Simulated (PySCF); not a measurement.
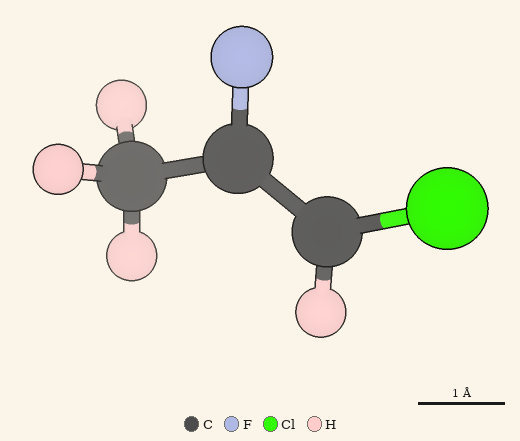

This is the input geometry for a relaxation of C$_{3}$H$_{4}$ClF. Style: ball-and-stick. Shown at a tilt.

The start comes from GFN2-xTB. Its atoms were then displaced at random by about 0.01 Å.

All numbers below come from PBE0-D3(BJ)/def2-SVP geometry optimisation, gas phase (PySCF).

```xyz
9

C    -1.1888    0.0014   -0.0027
C     0.2296    0.3549    0.1345
F     0.4285    1.5999    0.6061
C     1.2889   -0.4329   -0.1586
Cl    2.9033    0.0056    0.0264
H    -1.6872    0.7411   -0.6865
H    -1.6933    0.1098    0.9607
H    -1.3186   -0.9739   -0.3956
H     1.0952   -1.4231   -0.5181
```

Q: Where does the relaxation end?

A: After 9 geometry steps the energy has fallen by 7.91 kJ/mol. The atom that moves furthest after the best rigid fit is H9 (0.030 Å). Largest moves by element: H 0.030 Å, Cl 0.029 Å, F 0.029 Å, C 0.026 Å. Among the contacts that change: C1–H8 1.059 → 1.097 Å, C4–Cl5 1.683 → 1.717 Å, C1–H6 1.124 → 1.102 Å, C4–H9 1.071 → 1.090 Å. Among the angles between lasting bonds that change: C2–C4–H9 118.0° → 121.1°, H7–C1–H8 111.2° → 108.8°, C2–C4–Cl5 125.2° → 123.0°. Cost: 26 s on 1 thread of Arm Neoverse V1, on a shared host.

The structure at the end:

```xyz
9

C    -1.1963    0.0267   -0.0051
C     0.2407    0.3650    0.1377
F     0.4566    1.5933    0.6034
C     1.2671   -0.4378   -0.1553
Cl    2.9077    0.0317    0.0383
H    -1.6874    0.7350   -0.6915
H    -1.7053    0.1056    0.9688
H    -1.3279   -0.9914   -0.3925
H     1.1027   -1.4453   -0.5376
```
